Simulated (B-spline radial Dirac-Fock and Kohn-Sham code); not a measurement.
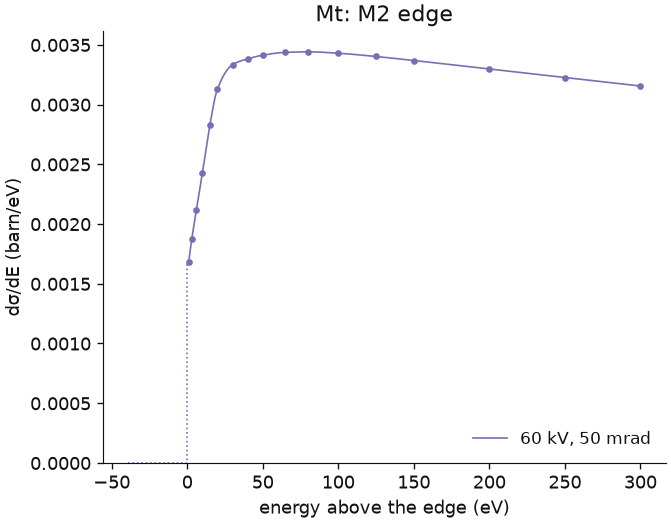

Fig. 1. Energy-differential cross section of an inner-shell edge in electron energy loss, for the beam voltage and collection angle in the key. System: neutral meitnerium, M2 (3p1/2) edge at 9111.4 eV (a computed orbital energy). Level of theory: the first Born approximation on oscillator strengths in a Dirac–Hartree–Slater potential with a Latter tail, continuum alone (no white lines or fine structure); calculated with a radial B-spline solver.

The spectrum shows a delayed maximum about 80 eV above the edge: 0.0017 b/eV just above threshold, 0.0034 b/eV at most and 0.0032 b/eV 300 eV higher, for 60 kV, 50 mrad. Integrated over the first 100 eV that is 0.320 b.
